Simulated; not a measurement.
# The gap of AlGaP2 (zincblende [001] superlattice) (P-4m2): a ladder of methods and an error budget, part 2 of 2

Aim: a best estimate of the quasiparticle gap of AlGaP2 (zincblende [001] superlattice) (P-4m2), with each correction and its cost laid out.

Density functionals, hybrids, G0W0, plane waves, PAW. Known limits of the many-body steps: not at the basis limit; no spin-orbit coupling; coarse k mesh.

So far. Step 4 (HSE06): The gap stands +0.79 eV against LDA. Step 5 (G0W0, 4×4×2 mesh, 119 empty bands, screening to 48 eV): The gap on the mesh goes from 1.36 eV to 1.80 eV, a correction of +0.44 eV. Between the two edge states, bare exchange in place of the xc potential would open the gap by 5.79 eV, and correlation takes back 5.34 eV.

The structure was built from a prototype and need not be the compound's stable phase.

## 6. G0W0, 4×4×2 mesh, 473 empty bands, screening to 120 eV

Level of this step: G0W0 on LDA, plane waves, PAW.

Another rung: the empty bands reach about as high as the screening cutoff, so the two stay in balance.

input.yaml

```yaml
crystal:
  lattice:
    - [3.830688335, 0.0, 0.0]
    - [0.0, 3.8306877183, 0.0]
    - [0.0, 0.0, 10.8117219548]
  atoms:
    - { symbol: Ga, position: [0.0, 0.0, 0.063424215] }
    - { symbol: P, position: [0.5, 0.0, 0.1874828193] }
    - { symbol: Ga, position: [0.5, 0.5, 0.3115414395] }
    - { symbol: P, position: [0.0, 0.5, 0.4360864885] }
    - { symbol: Al, position: [0.0, 0.0, 0.5615949064] }
    - { symbol: P, position: [0.5, 0.0, 0.6874827662] }
    - { symbol: Al, position: [0.5, 0.5, 0.813370676] }
    - { symbol: P, position: [0.0, 0.5, 0.9388790931] }
kpoints:
  mp_grid: { grid: [4, 4, 2] }
hamiltonian:
  xc: lda
scf:
  occupations: { method: fixed }
gw:
  n_empty_bands: 473
  ecut_chi: 120.0
  qp_bands: [v2, c2]
  qp_kpoints: band_edges
  screening: { model: contour_deformation }
```

Started as:

```sh
> dft run input.yaml --threads 3 --pin off --max-ram 92160MiB --backend cuda --events-out ev --progress --plain --runs-dir out --devices 1 --max-vram 13GiB  # rebuilt from the run's record
```

Numbers of over 12 decimals in the logs are rounded to 6 here.

What it wrote:

```text
GPUs: using 1 of 1 available (devices: 1).
[...]
GPU FFT provider: cuFFT
GPU libraries: cuBLAS 13.8.2, cuFFT 12.4.0, cuSOLVER 12.3.4
Crystal: 8 atoms, lattice volume = 158.653 Å³
Basis set: ecut = 420 eV, 3061 PW (Γ)
Bands: 34, of which v1, the nominal top of the filled ones, is band 26 counted from 1 (25 counted from 0)
Symmetry: 8 space group operations
[...]
k-points: 12 of 32
[...]
GPU buffer pool allocated for 54675 grid points (all kernels)
[...]
SCF iter   1: F=—  HF=-11347.438099 eV  |F-HF|=—  |Δ(HF+E_count)|=         —  Δρ=5.28e-3  dr2=4.80e-2  ethr=1.77e-3  ⟨swp⟩=6.1  Hψ=1669  notcnv=0  defer=63
[...]
SCF iter   7: F=-11347.425092 eV  HF=-11347.425092 eV  |F-HF|=9.67e-9  |Δ(HF+E_count)|=   7.52e-8  Δρ=5.63e-6  dr2=6.23e-8  ethr=1.92e-10  ⟨swp⟩=11.8  Hψ=2214  notcnv=0
SCF 1 converged in 7 iterations: F = -11347.425092 eV  dr2 = 6.23e-8
[...]
G₀W₀ screening: q 1/12
[... further progress lines ...]
SCF converged after 7 iterations
Free energy (F): -11347.425092 eV
[...]
Internal energy: -11347.425092 eV  (E = F + TS)
E sigma→0 (E₀):  -11347.425092 eV
Fermi energy:    6.134402 eV
[...]
--- Band table (eV; the first three rows and the last of 12) ---
  k-point 0: bands = [... 22 lower, 4.5791, 6.1280, 6.1344, 6.1344, 7.5133, 8.0054, 8.2549, 8.5619, ... 4 higher]
  k-point 1: bands = [... 22 lower, 5.3908, 5.3908, 5.6838, 5.6838, 7.6060, 7.9235, 8.5226, 8.5894, ... 4 higher]
  k-point 2: bands = [... 22 lower, 4.8235, 4.8398, 4.9378, 5.9174, 8.2333, 9.0199, 9.1470, 9.8506, ... 4 higher]
  k-point 11: bands = [... 22 lower, 3.1491, 3.1774, 3.2399, 3.2948, 8.3523, 8.6394, 8.7292, 9.0211, ... 4 higher]
[...]
0    25      6.1344   -16.7455     1.3442   -14.9746  0.7632     5.7059     5.7077  root
     0    26      6.1344   -16.7455     1.3442   -14.9746  0.7632     5.7059     5.7077  root
     0    27      7.5133    -6.0205    -3.8699   -10.1603  0.7890     7.7841     7.7833  root
     0    28      8.0054    -7.2964    -4.0192   -11.7180  0.7841     8.4095     8.4078  root
     1    25      5.6838   -16.5803     1.4497   -14.7081  0.7614     5.2594     5.2614  root
     1    26      5.6838   -16.5803     1.4497   -14.7081  0.7614     5.2594     5.2614  root
     1    27      7.6060    -6.3093    -3.9051   -10.5382  0.7861     7.9310     7.9299  root
     1    28      7.9235    -6.9200    -3.9104   -11.1555  0.7882     8.2496     8.2485  root
     2    25      4.9378   -15.8533     1.5061   -13.9323  0.7584     4.5207     4.5228  root
     2    26      5.9174   -16.7192     1.4282   -14.8582  0.7617     5.4827     5.4847  root
     2    27      8.2333    -6.6154    -4.0524   -11.0191  0.7845     8.5859     8.5845  root
     2    28      9.0199    -8.8424    -4.2326   -13.5712  0.7743     9.5192     9.5161  root
     3    25      5.5980   -16.3549     1.3644   -14.5715  0.7621     5.1771     5.1790  root
     3    26      5.6546   -16.7321     1.4975   -14.8070  0.7610     5.2250     5.2271  root
     3    27      8.3883    -7.9516    -4.1413   -12.5673  0.7807     8.8652     8.8626  root
     3    28      8.5431    -7.6993    -4.1294   -12.2545  0.7818     8.9710     8.9688  root
     4    25      5.1581   -16.2597     1.5555   -14.2539  0.7582     4.7053     4.7078  root
     4    26      5.1670   -16.2834     1.5516   -14.2843  0.7583     4.7171     4.7195  root
     4    27      8.1968    -8.7508    -4.0672   -13.3263  0.7811     8.7080     8.7052  root
     4    28      8.2319    -8.7211    -4.0607   -13.2896  0.7811     8.7424     8.7397  root
     6    25      5.0686   -16.1796     1.5831   -14.1452  0.7575     4.6148     4.6173  root
     6    26      5.0783   -16.2093     1.5849   -14.1749  0.7576     4.6263     4.6288  root
     6    27      8.4599    -7.0418    -3.9876   -11.4263  0.7842     8.8584     8.8567  root
     6    28      9.4225    -7.0021    -4.3170   -11.7492  0.7754     9.8552     9.8527  root
[...]
10    25      3.6549   -15.8704     2.1470   -13.2129  0.7417     3.1395     3.1444  root
    10    26      3.6549   -15.8704     2.1470   -13.2129  0.7417     3.1395     3.1444  root
    10    27      7.4951    -6.0834    -3.7594   -10.0977  0.7908     7.7507     7.7500  root
    10    28      7.5430    -6.2133    -3.7627   -10.2296  0.7912     7.7972     7.7966  root
    11    25      3.2399   -15.2510     2.1877   -12.5819  0.7367     2.7539     2.7587  root
    11    26      3.2948   -15.1486     2.2147   -12.4032  0.7360     2.7584     2.7642  root
    11    27      8.3523    -6.0596    -3.9570   -10.2911  0.7821     8.6276     8.6267  root
    11    28      8.6394    -6.2537    -4.0276   -10.5601  0.7809     8.9191     8.9181  root
```

The job ended after 28 s (1 × NVIDIA H100 80GB HBM3 (shared by 6 runs) with 3 threads of AMD EPYC 7R13 (Zen 3), shared host; peak memory 1.9 GiB).

This step gave:

| Item | Value |
| --- | --- |
| bands summed | 499 |
| RPA ε∞ on this mesh (eigenvalues) | 9.963, 11.90, 11.90 |
| plane waves in the screening matrix | 479 |
| q-points in the mesh | 32 |
| G0W0 gap on the mesh | 2.042 eV |
| k of the valence top | 0, 0, 0 |
| k of the conduction bottom | -0.5, -0.5, 0 |
| starting gap on the mesh | 1.361 eV |
| Z at the valence top | 0.7632 |
| Z at the conduction bottom | 0.7908 |
| least direct G0W0 gap on the computed points | 2.076 eV |

Against the run with 4×4×2 mesh, 119 empty bands, screening to 48 eV, the gap moves by +0.24 eV.

Limits: finite bands, cutoff and mesh; no spin-orbit coupling; coarse k mesh. v1 is the top filled band, c1 the lowest empty one. The levels before and after the correction (eV, zero at the valence-band top of each column):

```
           conduction bottom  valence top
Kohn-Sham               1.36         0.00
     G0W0               2.04         0.00
```

```
                         level  occupation  energy (eV)
Kohn-Sham              Γ v2-v1           2        0.000
Kohn-Sham                 Γ c1           0        1.379
Kohn-Sham                 Γ c2           0        1.871
Kohn-Sham  (-0.5 -0.5 0) v2-v1           2       -2.480
Kohn-Sham     (-0.5 -0.5 0) c1           0        1.361
Kohn-Sham     (-0.5 -0.5 0) c2           0        1.409
     G0W0              Γ v2-v1           2        0.000
     G0W0                 Γ c1           0        2.076
     G0W0                 Γ c2           0        2.700
     G0W0  (-0.5 -0.5 0) v2-v1           2       -2.563
     G0W0     (-0.5 -0.5 0) c1           0        2.042
     G0W0     (-0.5 -0.5 0) c2           0        2.089
```

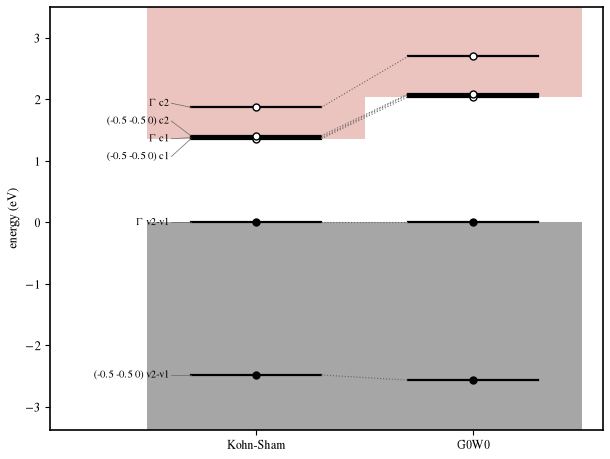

Levels before and after the correction. Shaded: valence and conduction bands. Filled marks are occupied levels, open marks empty ones.

How the two edges are built up, in eV (the quasiparticle level is the starting level plus Σx plus Σc less Vxc):

```
      run               edge  start      Σx     Σc     Vxc     Z    QP
145 bands        valence top   6.13  -16.75   1.83  -14.97  0.77  6.20
145 bands  conduction bottom   7.50   -6.08  -3.51  -10.10  0.79  8.00
499 bands        valence top   6.13  -16.75   1.34  -14.97  0.76  5.71
499 bands  conduction bottom   7.50   -6.08  -3.76  -10.10  0.79  7.75
```

## 7. The ladder

Times are wall times on 1 × NVIDIA H100 80GB HBM3 (shared by 6 runs) with 3 threads of AMD EPYC 7R13 (Zen 3), shared host, good to a factor of about two. G0W0 rows are gaps on the mesh, lowered by the amount that the mesh misses the start's edges, a rough step that assumes the same correction there.

```
                     level  gap (eV)  least direct gap (eV)   time
                       LDA      1.37                   1.39  7.8 s
                   LDA+SOC      1.35                   1.37  5.3 s
                     HSE06      2.16                   2.19   20 s
G0W0@LDA (119 empty bands)      1.80                      -   11 s
G0W0@LDA (473 empty bands)      2.04                      -   28 s
```

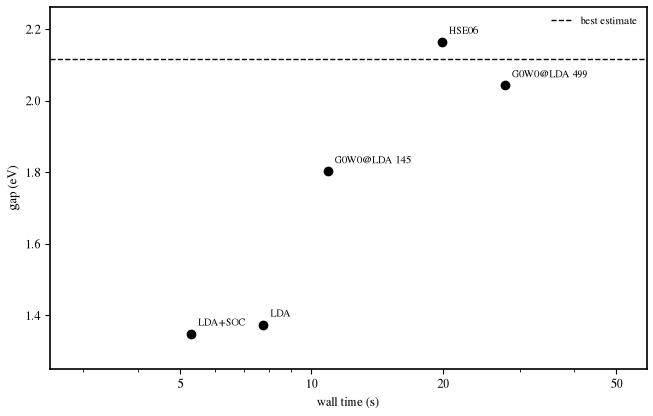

Result against wall time.

## 8. Adding up the best estimate

```
                                                                   term      eV  running total (eV)
                                             G0W0 on the mesh, top rung   2.042               2.042
to the limit, by a line in one over the bands through the two top rungs  +0.098               2.141
                                            spin-orbit change, from LDA  −0.025               2.116
```

## 9. Summary of results

* LDA gap: 1.37 eV, indirect (only 20 meV under the direct gap)
* HSE06: 2.16 eV
* G0W0, top rung on the mesh: 2.04 eV
* best estimate, G0W0@LDA with spin-orbit change: 2.12 eV
* GW settings of the top rung: 4×4×2 mesh, 473 empty bands, screening to 120 eV
* known limits: one-shot GW, static lattice; one k mesh, untested; coarse k mesh

The best estimate for G0W0@LDA is 2.12 eV, indirect (only 20 meV under the direct gap) by LDA+SOC, against 1.35 eV at the start (both with spin-orbit coupling). The limit rests on the two highest rungs, unchecked by another pair. Among the functionals HSE06 comes nearest: +0.02 eV from the estimate without its spin-orbit term (2.14 eV). All runs took 72 s, 54 % of it in G0W0. The 4×4×2 mesh is coarse for this cell (its supercell is 15 Å along the shortest edge). The RPA ε∞ on it, from the LDA start, is 9.96 and 11.90; such meshes misread the long-range screening, most where the gap is narrow.

[Paths, hosts, dates, memory and timing lines, banners, echoed tables and standing remarks are left out of the program output.]

[Logs are printed without paths, hosts, clocks, repeated set-up lines and the standing remarks that a program may print on its own settings, such as how far it seeks lower states.]

[Runs of the session that timed out or met a known fault of the program may be left out.]

[Cells called generated may have been cut or substituted from an entry of the Crystallography Open Database or the Materials Project.]

[Hosts, paths, dates, database ids (printed as entryN), source tags and the programs' standing remarks are cut or masked in the printed files.]
